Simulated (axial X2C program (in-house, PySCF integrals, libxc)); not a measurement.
# Relativistic diatomic calculation for TiNa⁺

System: TiNa⁺, single determinant with Ω = 2 (not the lowest found).
Method: PBE0, two-component X2C with atomic mean-field Coulomb and Gaunt terms, Ti dyall-cv3z, Na dyall-cv3z (cores contracted) (axial X2C program (in-house, PySCF integrals, libxc)).

Input:
```
{"zs": [22, 11], "q": 1, "bas": ["dyall-cv3z", "dyall-cv3z"], "levels": ["PBE0", "HF", "PBE"], "cc": true, "r0": 2.91, "thr": -1.0, "nmax": 90, "npts": 10, "nst": 2, "ntry": 6}
```

The line is the task of a batch: nuclear charges, charge, bases, the levels to run, a first guess of the distance and further settings. This report covers PBE0 with spin-orbit coupling. The log is that of the reference distance 3.296 Å, started from orbitals converged before.

Launched within a batch (the task file carries these settings):
```bash
python <driver script> task.json out
```

Output:
```
two-component X2C + atomic mean field  PBE0
basis functions 188  fitting functions 977  grid points 5087
iter        total energy     max residual
   1      -1015.551295353     1.11e-05
   2      -1015.551295356     7.94e-06
   3      -1015.551295357     6.06e-06
converged
one-electron -1468.50938283  Coulomb 470.66851784  exact exchange -13.81330576  xc functional -42.54332107  nuclear repulsion 38.85342386  atomic mean-field constant -0.20722740
```

The points of the curve:

```tsv
R (Å)	E (hartree)	dipole (D; origin at the first atom, positive when the second is positive)	highest filled (eV)	lowest empty (eV)
2.868	−1015.544391	7.23	−9.74	−7.44
2.999	−1015.548114	7.75	−9.65	−7.35
3.098	−1015.549840	8.16	−9.58	−7.28
3.197	−1015.550851	8.58	−9.51	−7.22
3.296	−1015.551295	9.02	−9.44	−7.16
3.411	−1015.551270	9.54	−9.36	−7.09
3.527	−1015.550786	10.08	−9.27	−7.02
3.675	−1015.549706	10.77	−9.16	−6.93
3.856	−1015.547915	11.62	−9.01	−6.82
```

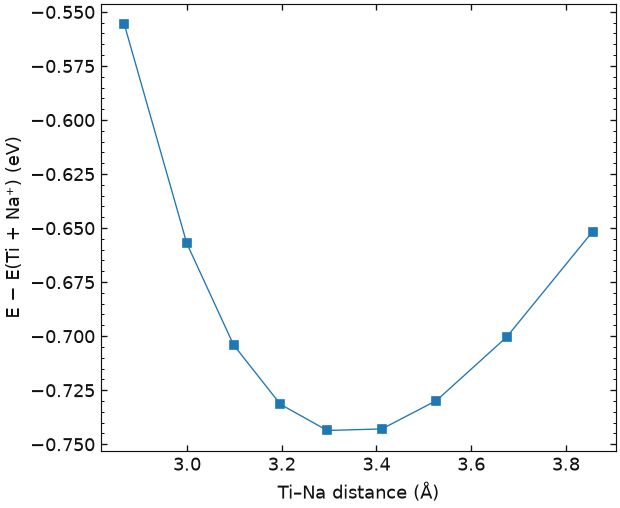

Fig. 1: Energy at 9 bond lengths, for one set of occupations held fixed; the line joins the points. A polynomial of degree 6 through 9 points gives rₑ = 3.345 Å, ωₑ = 137.4 cm⁻¹, ωₑxₑ = 0.72 cm⁻¹ and Bₑ = 0.09693 cm⁻¹. The minimum lies 0.75 eV below Ti + Na⁺, each computed as one determinant at the same level.

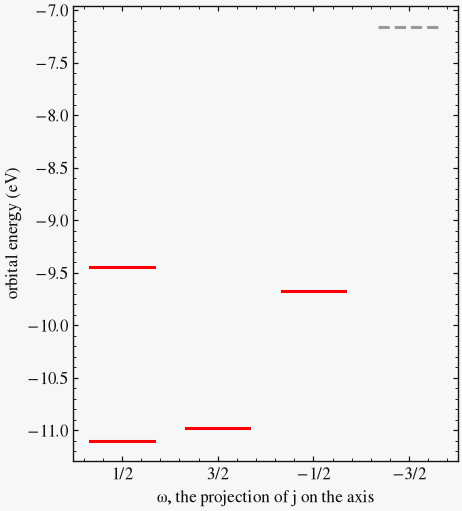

Fig. 2: Orbital energies near the frontier at 3.30 Å, filled (solid) and empty (dashed). The highest filled spinor (1/2; 47 % Ti s, 22 % Na s) lies at −9.44 eV, the lowest empty one (−3/2; 98 % Ti d) at −7.16 eV.

Summary:

- outcome: converged
- bond length rₑ: 3.345 Å
- ωₑ: 137.4 cm⁻¹
- energy at the minimum: −1015.55135 hartree
- depth below the fragments: 0.75 eV
- hardware: 1 CPU thread, shared host
- wall time: 4.8 s

Remarks:

Limits: 9 of the 10 points asked for were kept.
